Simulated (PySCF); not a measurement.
# C₅H₃F₃: core binding energies at several levels of theory

How much do the core binding energies of C₅H₃F₃ (`FC(F)(F)C=C1C=C1`) depend on the level of theory, and what does each level cost?

The runs use PySCF 2.14.0, with density-fitted response routines of our own; the level of theory stands in each step. All values are computed, except where a source is named. Atoms are numbered from 0 throughout.

## Step 1: The molecule as given

11 atoms, charge 0, multiplicity 1; geometry from: GFN2-xTB. The atoms were then displaced at random by about 0.01 Å, so the start is not that level's minimum.

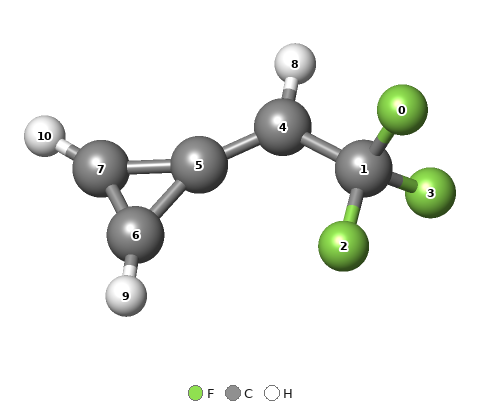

As it starts; fluorine green, carbon grey, hydrogen white, atoms numbered.

## Step 2: Geometry optimisation at PBE0-D3(BJ)/def2-SVP

The job: settings as JSON, then the geometry in Å.

```
{"job": {"xc": "PBE0", "basis": "def2-SVP", "d3": "d3bj", "grid": 1, "shake": 0.01, "kind": "geom"}, "charge": 0, "multiplicity": 1}
F     -2.515540    -0.830430    -0.322330
C     -1.296260    -0.521760    -0.764770
F     -1.320120     0.783650    -1.095700
F     -1.123710    -1.190600    -1.927830
C     -0.241650    -0.872650     0.218950
C      0.577280     0.047750     0.713140
C      1.084370     1.391380     0.811810
C      1.687070     0.473540     1.546770
H     -0.204210    -1.898860     0.532260
H      0.983790     2.399020     0.498330
H      2.407100     0.193110     2.268210
```

Run with:

```bash
> OMP_NUM_THREADS=1 python probes_run.py task.json out
```

This one command runs all jobs of the session in turn.

The log of the run:

```text
step   0  E = -490.89094913  max force = 0.028623
step   1  E = -490.89309020  max force = 0.004186
step   2  E = -490.89323830  max force = 0.002936
step   3  E = -490.89325719  max force = 0.002681
step   4  E = -490.89335296  max force = 0.001088
step   5  E = -490.89338619  max force = 0.000574
step   6  E = -490.89344005  max force = 0.000465
step   7  E = -490.89345002  max force = 0.000512
step   8  E = -490.89345516  max force = 0.000473
step   9  E = -490.89345734  max force = 0.000420
optimisation converged
```

Run time: 60 s. Hardware: 1 thread of Arm Neoverse V2, shared host; peak memory 0.5 GiB.

Step by step:

```
step  energy from step 0 (eV)  largest force component (eV/Å)
   0                   0.0000                          1.4719
   1                  -0.0583                          0.2153
   2                  -0.0623                          0.1510
   3                  -0.0628                          0.1379
   4                  -0.0654                          0.0559
   5                  -0.0663                          0.0295
   6                  -0.0678                          0.0239
   7                  -0.0681                          0.0263
   8                  -0.0682                          0.0243
   9                  -0.0683                          0.0216
```

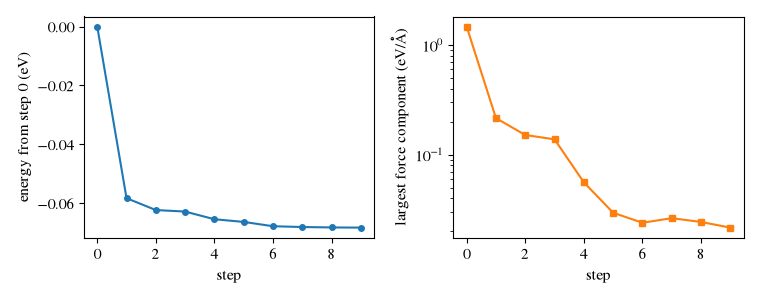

Energy and largest force along the relaxation.

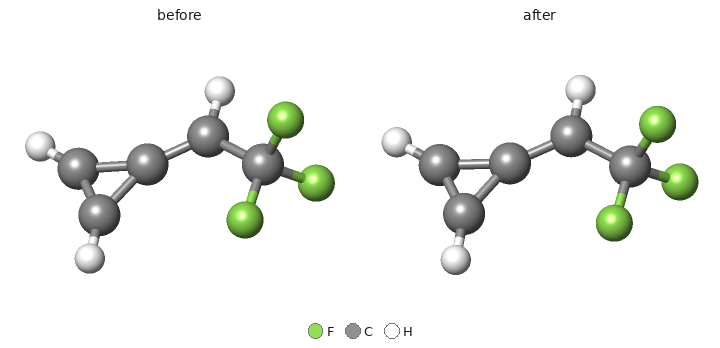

The geometry before (left) and after (right).

Close pairs (by a distance rule), those that changed most:

```
  bond  before (Å)  after (Å)  change (Å)
C7–H10       1.057      1.088      +0.031
 C6–H9       1.060      1.087      +0.027
 C5–C7       1.452      1.430      -0.022
 C4–H8       1.074      1.091      +0.017
 F0–C1       1.333      1.345      +0.011
 C5–C6       1.440      1.428      -0.011
 C1–F3       1.353      1.344      -0.009
 C4–C5       1.327      1.334      +0.007
```

The final coordinates are the input of the step that follows.

```
                         at the end point                value
  point group (found at 0.08 Å tolerance)                   Cs
rotational constants (GHz, main isotopes)  4.778, 1.276, 1.219
                        dipole moment (D)                 4.59
```

## Step 3: X-ray photoelectron lines: SCAN, X2C

The job: settings as JSON, then the geometry in Å.

```
{"job": {"kind": "xps"}, "charge": 0, "multiplicity": 1}
F     -2.427897    -0.938030    -0.525281
C     -1.166841    -0.624034    -0.870200
F     -1.173165     0.660203    -1.255417
F     -0.893411    -1.359358    -1.961160
C     -0.208901    -0.876618     0.230942
C      0.527385     0.098081     0.767763
C      0.953443     1.458943     0.852071
C      1.502339     0.593517     1.688890
H     -0.143107    -1.904418     0.590717
H      0.873373     2.478125     0.481246
H      2.197525     0.399393     2.502895
```

Level: delta-SCF UKS SCAN, pcX-2 on the ionised atom, pcseg-1 elsewhere, spin-free X2C.

The log of the run:

```text
ground state, core basis on atom 0 (F), 158 functions
  cycle   1  E = -491.75726962  |g| = 8.84e-01
  cycle   2  E = -491.57541554  |g| = 1.42e+00
  cycle   3  E = -491.88816388  |g| = 1.18e-01
  cycle   4  E = -491.89073211  |g| = 5.11e-02
  cycle   5  E = -491.89121848  |g| = 2.04e-02
  cycle   6  E = -491.89132266  |g| = 5.61e-03
  cycle   7  E = -491.89132737  |g| = 3.85e-03
  cycle   8  E = -491.89133031  |g| = 6.21e-04
  cycle   9  E = -491.89133019  |g| = 2.43e-04
  E(ground) = -491.89275283 Eh
hole in F 1s of atom 0
  cycle   1  E = -465.52669627  |g| = 2.58e+00
  cycle   2  E = -464.80694899  |g| = 2.42e+00
  cycle   3  E = -466.14784330  |g| = 7.58e-01
  cycle   4  E = -466.34027233  |g| = 4.28e-01
  cycle   5  E = -466.40814693  |g| = 1.28e-01
  cycle   6  E = -466.41416740  |g| = 4.58e-02
  cycle   7  E = -466.41507913  |g| = 1.34e-02
  cycle   8  E = -466.41516080  |g| = 4.33e-03
  cycle   9  E = -466.41516985  |g| = 1.17e-03
  cycle  10  E = -466.41517048  |g| = 7.20e-04
  cycle  11  E = -466.41516877  |g| = 1.88e-04
  E(ion) = -466.42413925 Eh   <S^2> = 0.7575   hole on atom = 1.000   binding energy = 693.036 eV
ground state, core basis on atom 1 (C), 158 functions
  cycle   1  E = -491.85773917  |g| = 1.10e-01
  cycle   2  E = -491.85490532  |g| = 1.63e-01
  cycle   3  E = -491.85902977  |g| = 1.82e-02
  cycle   4  E = -491.85906086  |g| = 1.08e-02
  cycle   5  E = -491.85909329  |g| = 1.60e-03
  cycle   6  E = -491.85909467  |g| = 6.05e-04
  cycle   7  E = -491.85909394  |g| = 8.91e-05
  E(ground) = -491.85826191 Eh
hole in C 1s of atom 1
  cycle   1  E = -480.38297017  |g| = 1.50e+00
  cycle   2  E = -474.41883774  |g| = 3.48e+00
  cycle   3  E = -480.55158189  |g| = 8.18e-01
  cycle   4  E = -480.80396035  |g| = 5.42e-01
  cycle   5  E = -480.91445043  |g| = 1.31e-01
  cycle   6  E = -480.91817538  |g| = 8.80e-02
  cycle   7  E = -480.92090229  |g| = 1.91e-02
  cycle   8  E = -480.92102692  |g| = 6.50e-03
  cycle   9  E = -480.92104478  |g| = 3.54e-03
  cycle  10  E = -480.92105092  |g| = 1.36e-03
  cycle  11  E = -480.92105091  |g| = 7.91e-04
  cycle  12  E = -480.92105256  |g| = 4.52e-04
  E(ion) = -480.92326003 Eh   <S^2> = 0.7723   hole on atom = 1.000   binding energy = 297.557 eV
ground state, core basis on atom 4 (C), 158 functions
  cycle   1  E = -491.84962649  |g| = 5.98e-02
  cycle   2  E = -491.84951288  |g| = 2.98e-02
  cycle   3  E = -491.84939740  |g| = 3.53e-02
  cycle   4  E = -491.84971887  |g| = 5.41e-03
  cycle   5  E = -491.84972627  |g| = 1.12e-03
  cycle   6  E = -491.84972592  |g| = 2.48e-04
  E(ground) = -491.84981273 Eh
hole in C 1s of atom 4
  cycle   1  E = -480.60208006  |g| = 1.52e+00
  cycle   2  E = -479.62920171  |g| = 2.02e+00
  cycle   3  E = -481.06191332  |g| = 5.06e-01
  cycle   4  E = -481.13987792  |g| = 3.01e-01
  cycle   5  E = -481.17839702  |g| = 6.67e-02
  cycle   6  E = -481.17997795  |g| = 1.86e-02
  cycle   7  E = -481.18016363  |g| = 5.95e-03
  cycle   8  E = -481.18018272  |g| = 3.45e-03
  cycle   9  E = -481.18018811  |g| = 1.59e-03
  cycle  10  E = -481.18019001  |g| = 8.83e-04
  cycle  11  E = -481.18018926  |g| = 2.81e-04
  E(ion) = -481.18153966 Eh   <S^2> = 0.7705   hole on atom = 1.000   binding energy = 290.298 eV
ground state, core basis on atom 5 (C), 158 functions
  cycle   1  E = -491.85075180  |g| = 5.88e-02
  cycle   2  E = -491.85065281  |g| = 2.76e-02
  cycle   3  E = -491.85054541  |g| = 3.41e-02
  cycle   4  E = -491.85083116  |g| = 5.46e-03
  cycle   5  E = -491.85084083  |g| = 8.56e-04
  cycle   6  E = -491.85083928  |g| = 2.64e-04
  E(ground) = -491.85081730 Eh
hole in C 1s of atom 5
  cycle   1  E = -480.54196679  |g| = 1.52e+00
  cycle   2  E = -479.44911746  |g| = 2.09e+00
  cycle   3  E = -481.00849472  |g| = 5.03e-01
  cycle   4  E = -481.05445541  |g| = 3.65e-01
  cycle   5  E = -481.11200296  |g| = 1.34e-01
  cycle   6  E = -481.12053211  |g| = 5.17e-02
  cycle   7  E = -481.12183542  |g| = 1.80e-02
  cycle   8  E = -481.12224558  |g| = 1.09e-02
  cycle   9  E = -481.12252736  |g| = 8.27e-03
  cycle  10  E = -481.12270700  |g| = 5.92e-03
  cycle  11  E = -481.12277242  |g| = 3.08e-03
  cycle  12  E = -481.12278380  |g| = 2.88e-03
  cycle  13  E = -481.12278813  |g| = 6.93e-04
  cycle  14  E = -481.12278759  |g| = 2.99e-04
  E(ion) = -481.12234775 Eh   <S^2> = 0.8685   hole on atom = 1.000   binding energy = 291.937 eV
ground state, core basis on atom 6 (C), 158 functions
  cycle   1  E = -491.84921548  |g| = 5.89e-02
  cycle   2  E = -491.84896042  |g| = 3.78e-02
  cycle   3  E = -491.84890548  |g| = 3.97e-02
  cycle   4  E = -491.84931585  |g| = 5.55e-03
  cycle   5  E = -491.84932375  |g| = 8.13e-04
  cycle   6  E = -491.84932489  |g| = 3.56e-04
  E(ground) = -491.84957560 Eh
hole in C 1s of atom 6
  cycle   1  E = -480.53259327  |g| = 1.51e+00
  cycle   2  E = -478.88709991  |g| = 2.24e+00
  cycle   3  E = -480.85274804  |g| = 6.97e-01
  cycle   4  E = -481.01811949  |g| = 4.26e-01
  cycle   5  E = -481.10857283  |g| = 1.46e-01
  cycle   6  E = -481.11671444  |g| = 5.22e-02
  cycle   7  E = -481.11787151  |g| = 2.08e-02
  cycle   8  E = -481.11821464  |g| = 1.10e-02
  cycle   9  E = -481.11844883  |g| = 8.24e-03
  cycle  10  E = -481.11869687  |g| = 6.32e-03
  cycle  11  E = -481.11887441  |g| = 3.94e-03
  cycle  12  E = -481.11891686  |g| = 3.70e-03
  cycle  13  E = -481.11893887  |g| = 1.57e-03
  cycle  14  E = -481.11894706  |g| = 8.27e-04
  cycle  15  E = -481.11894790  |g| = 4.91e-04
  E(ion) = -481.11893305 Eh   <S^2> = 0.9613   hole on atom = 1.000   binding energy = 291.996 eV
ground state, core basis on atom 7 (C), 158 functions
  cycle   1  E = -491.84925855  |g| = 6.14e-02
  cycle   2  E = -491.84859516  |g| = 5.76e-02
  cycle   3  E = -491.84902194  |g| = 4.01e-02
  cycle   4  E = -491.84944657  |g| = 1.92e-03
  cycle   5  E = -491.84944616  |g| = 9.56e-04
  cycle   6  E = -491.84944659  |g| = 2.73e-04
  E(ground) = -491.84948582 Eh
hole in C 1s of atom 7
  cycle   1  E = -480.53182758  |g| = 1.51e+00
  cycle   2  E = -477.83908158  |g| = 2.58e+00
  cycle   3  E = -480.74774060  |g| = 8.54e-01
  cycle   4  E = -481.03658733  |g| = 4.26e-01
  cycle   5  E = -481.09985373  |g| = 2.05e-01
  cycle   6  E = -481.11592991  |g| = 5.46e-02
  cycle   7  E = -481.11735102  |g| = 2.64e-02
  cycle   8  E = -481.11776744  |g| = 1.27e-02
  cycle   9  E = -481.11802135  |g| = 7.96e-03
  cycle  10  E = -481.11817994  |g| = 6.49e-03
  cycle  11  E = -481.11834078  |g| = 3.97e-03
  cycle  12  E = -481.11839801  |g| = 3.57e-03
  cycle  13  E = -481.11841124  |g| = 1.59e-03
  cycle  14  E = -481.11842204  |g| = 6.74e-04
  cycle  15  E = -481.11842120  |g| = 3.22e-04
  E(ion) = -481.11823644 Eh   <S^2> = 0.9476   hole on atom = 1.000   binding energy = 292.012 eV
```

Wall time 46 s (1 thread of Arm Neoverse V2, shared host); peak memory 0.55 GiB.

The holes in one table. −ε is the ground-state orbital energy:

```
     hole  stands for                      environment          ΔSCF (eV)  −ε (eV)   ⟨S²⟩
F1s on F0  F0, F2, F3          fluorine of a CF3 group             693.04    667.0  0.758
C1s on C1          C1                       CF3 carbon             297.56    279.9  0.772
C1s on C4          C4                        alkene CH             290.30    273.7  0.771
C1s on C5          C5  fully substituted alkene carbon  291.94 (doubtful)    275.4  0.868
C1s on C6          C6                        alkene CH  292.00 (doubtful)    275.6  0.961
C1s on C7          C7                        alkene CH  292.01 (doubtful)    275.6  0.948
```

Each hole run stands for the others of its class of like atoms.

Doubtful: the ion did not converge, its hole moved, or its ⟨S²⟩ is well above 0.75.

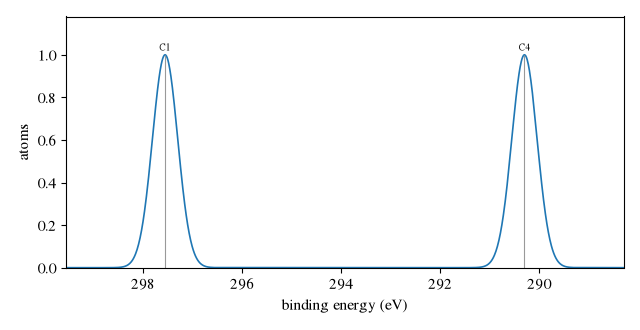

The C1s photoelectron lines, weighted by the number of atoms. Only 2 of the 5 C atoms are covered by sound results. Lines are broadened to a width of 0.60 eV (Gaussian).

## Step 4: X-ray photoelectron lines: B3LYP, X2C

Same as in step 3 but for these lines:

```diff
@@ -1,2 +1,2 @@
-{"job": {"kind": "xps"}, "charge": 0, "multiplicity": 1}
+{"job": {"kind": "xps", "xc": "B3LYP"}, "charge": 0, "multiplicity": 1}
 F     -2.427897    -0.938030    -0.525281
```

With the program's defaults for keys left out, this is: delta-SCF UKS B3LYP, pcX-2 on the ionised atom, pcseg-1 elsewhere, spin-free X2C.

The log of the run:

```text
ground state, core basis on atom 0 (F), 158 functions
  cycle   1  E = -491.92082298  |g| = 8.85e-01
  cycle   2  E = -491.78278107  |g| = 1.33e+00
  cycle   3  E = -492.05696637  |g| = 7.88e-02
  cycle   4  E = -492.05791633  |g| = 4.62e-02
  cycle   5  E = -492.05836326  |g| = 1.27e-02
  cycle   6  E = -492.05840212  |g| = 2.92e-03
  cycle   7  E = -492.05840487  |g| = 1.17e-03
  cycle   8  E = -492.05840332  |g| = 1.76e-04
  E(ground) = -492.05843512 Eh
hole in F 1s of atom 0
  cycle   1  E = -465.70358713  |g| = 2.60e+00
  cycle   2  E = -465.31851926  |g| = 2.32e+00
  cycle   3  E = -466.45408661  |g| = 5.92e-01
  cycle   4  E = -466.54685781  |g| = 3.68e-01
  cycle   5  E = -466.59856731  |g| = 7.01e-02
  cycle   6  E = -466.60015763  |g| = 2.77e-02
  cycle   7  E = -466.60048077  |g| = 5.83e-03
  cycle   8  E = -466.60049554  |g| = 1.89e-03
  cycle   9  E = -466.60049796  |g| = 4.29e-04
  E(ion) = -466.60037764 Eh   <S^2> = 0.7551   hole on atom = 1.000   binding energy = 692.749 eV
ground state, core basis on atom 1 (C), 158 functions
  cycle   1  E = -492.01891716  |g| = 8.63e-02
  cycle   2  E = -492.01767648  |g| = 1.17e-01
  cycle   3  E = -492.01983052  |g| = 1.04e-02
  cycle   4  E = -492.01983912  |g| = 7.20e-03
  cycle   5  E = -492.01985055  |g| = 9.48e-04
  cycle   6  E = -492.01985158  |g| = 2.04e-04
  E(ground) = -492.01963162 Eh
hole in C 1s of atom 1
  cycle   1  E = -480.54661584  |g| = 1.51e+00
  cycle   2  E = -476.99699678  |g| = 3.08e+00
  cycle   3  E = -480.90788600  |g| = 5.59e-01
  cycle   4  E = -481.01308339  |g| = 3.98e-01
  cycle   5  E = -481.07704019  |g| = 9.62e-02
  cycle   6  E = -481.07985843  |g| = 4.09e-02
  cycle   7  E = -481.08042490  |g| = 1.04e-02
  cycle   8  E = -481.08046507  |g| = 3.19e-03
  cycle   9  E = -481.08047085  |g| = 1.35e-03
  cycle  10  E = -481.08047262  |g| = 9.25e-04
  cycle  11  E = -481.08047284  |g| = 2.52e-04
  E(ion) = -481.08027395 Eh   <S^2> = 0.7616   hole on atom = 1.000   binding energy = 297.675 eV
ground state, core basis on atom 4 (C), 158 functions
  cycle   1  E = -492.01075150  |g| = 4.47e-02
  cycle   2  E = -492.01071980  |g| = 2.15e-02
  cycle   3  E = -492.01074528  |g| = 1.85e-02
  cycle   4  E = -492.01082436  |g| = 3.54e-03
  cycle   5  E = -492.01082785  |g| = 6.34e-04
  cycle   6  E = -492.01082858  |g| = 1.76e-04
  E(ground) = -492.01097926 Eh
hole in C 1s of atom 4
  cycle   1  E = -480.76862199  |g| = 1.53e+00
  cycle   2  E = -480.02248423  |g| = 1.90e+00
  cycle   3  E = -481.26637811  |g| = 4.02e-01
  cycle   4  E = -481.31497441  |g| = 2.35e-01
  cycle   5  E = -481.33835804  |g| = 4.35e-02
  cycle   6  E = -481.33907743  |g| = 1.04e-02
  cycle   7  E = -481.33913854  |g| = 2.50e-03
  cycle   8  E = -481.33914214  |g| = 1.50e-03
  cycle   9  E = -481.33914386  |g| = 6.06e-04
  cycle  10  E = -481.33914372  |g| = 2.66e-04
  E(ion) = -481.33926634 Eh   <S^2> = 0.7611   hole on atom = 1.000   binding energy = 290.392 eV
ground state, core basis on atom 5 (C), 158 functions
  cycle   1  E = -492.01145622  |g| = 4.77e-02
  cycle   2  E = -492.01118438  |g| = 4.21e-02
  cycle   3  E = -492.01150026  |g| = 2.09e-02
  cycle   4  E = -492.01160732  |g| = 3.46e-03
  cycle   5  E = -492.01160954  |g| = 3.47e-04
  E(ground) = -492.01172975 Eh
hole in C 1s of atom 5
  cycle   1  E = -480.70828377  |g| = 1.52e+00
  cycle   2  E = -479.87357169  |g| = 1.98e+00
  cycle   3  E = -481.20858211  |g| = 3.94e-01
  cycle   4  E = -481.24191544  |g| = 2.61e-01
  cycle   5  E = -481.27489330  |g| = 7.26e-02
  cycle   6  E = -481.27745390  |g| = 1.67e-02
  cycle   7  E = -481.27758808  |g| = 6.42e-03
  cycle   8  E = -481.27763527  |g| = 3.33e-03
  cycle   9  E = -481.27767384  |g| = 1.87e-03
  cycle  10  E = -481.27768942  |g| = 1.44e-03
  cycle  11  E = -481.27769218  |g| = 4.13e-04
  E(ion) = -481.27779452 Eh   <S^2> = 0.7823   hole on atom = 1.000   binding energy = 292.085 eV
ground state, core basis on atom 6 (C), 158 functions
  cycle   1  E = -492.01027175  |g| = 4.50e-02
  cycle   2  E = -492.01012068  |g| = 3.14e-02
  cycle   3  E = -492.01022482  |g| = 2.35e-02
  cycle   4  E = -492.01035606  |g| = 4.13e-03
  cycle   5  E = -492.01036353  |g| = 4.08e-04
  E(ground) = -492.01061217 Eh
hole in C 1s of atom 6
  cycle   1  E = -480.69794413  |g| = 1.52e+00
  cycle   2  E = -479.55342272  |g| = 2.07e+00
  cycle   3  E = -481.11301406  |g| = 5.51e-01
  cycle   4  E = -481.20296164  |g| = 3.51e-01
  cycle   5  E = -481.26807106  |g| = 9.76e-02
  cycle   6  E = -481.27197603  |g| = 2.69e-02
  cycle   7  E = -481.27240042  |g| = 7.50e-03
  cycle   8  E = -481.27248618  |g| = 4.32e-03
  cycle   9  E = -481.27254217  |g| = 3.34e-03
  cycle  10  E = -481.27259391  |g| = 1.58e-03
  cycle  11  E = -481.27260379  |g| = 8.01e-04
  cycle  12  E = -481.27260506  |g| = 4.75e-04
  E(ion) = -481.27284173 Eh   <S^2> = 0.8177   hole on atom = 1.000   binding energy = 292.190 eV
ground state, core basis on atom 7 (C), 158 functions
  cycle   1  E = -492.01023535  |g| = 4.50e-02
  cycle   2  E = -492.01002845  |g| = 3.47e-02
  cycle   3  E = -492.01016586  |g| = 2.53e-02
  cycle   4  E = -492.01032656  |g| = 1.54e-03
  cycle   5  E = -492.01032650  |g| = 3.12e-04
  E(ground) = -492.01050522 Eh
hole in C 1s of atom 7
  cycle   1  E = -480.69692864  |g| = 1.52e+00
  cycle   2  E = -479.53001732  |g| = 2.08e+00
  cycle   3  E = -481.11254002  |g| = 5.50e-01
  cycle   4  E = -481.20036502  |g| = 3.56e-01
  cycle   5  E = -481.26745422  |g| = 9.86e-02
  cycle   6  E = -481.27142701  |g| = 2.54e-02
  cycle   7  E = -481.27180711  |g| = 7.53e-03
  cycle   8  E = -481.27188892  |g| = 4.30e-03
  cycle   9  E = -481.27194326  |g| = 3.18e-03
  cycle  10  E = -481.27199150  |g| = 1.72e-03
  cycle  11  E = -481.27200220  |g| = 7.59e-04
  cycle  12  E = -481.27200302  |g| = 4.59e-04
  E(ion) = -481.27218058 Eh   <S^2> = 0.8151   hole on atom = 1.000   binding energy = 292.205 eV
```

Run time: 56 s. Hardware: 1 thread of Arm Neoverse V2, shared host; peak memory 0.63 GiB.

The holes in one table. −ε is the ground-state orbital energy:

```
     hole  stands for                      environment  ΔSCF (eV)  −ε (eV)   ⟨S²⟩
F1s on F0  F0, F2, F3          fluorine of a CF3 group     692.75    672.5  0.755
C1s on C1          C1                       CF3 carbon     297.68    283.3  0.762
C1s on C4          C4                        alkene CH     290.39    277.0  0.761
C1s on C5          C5  fully substituted alkene carbon     292.09    278.7  0.782
C1s on C6          C6                        alkene CH     292.19    278.9  0.818
C1s on C7          C7                        alkene CH     292.20    278.9  0.815
```

Each hole run stands for the others of its class of like atoms.

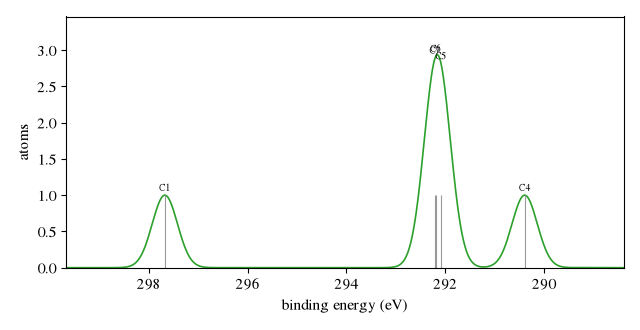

The C1s photoelectron lines, weighted by the number of atoms. Lines are broadened to a width of 0.60 eV (Gaussian).

[end of part 1 of 4]
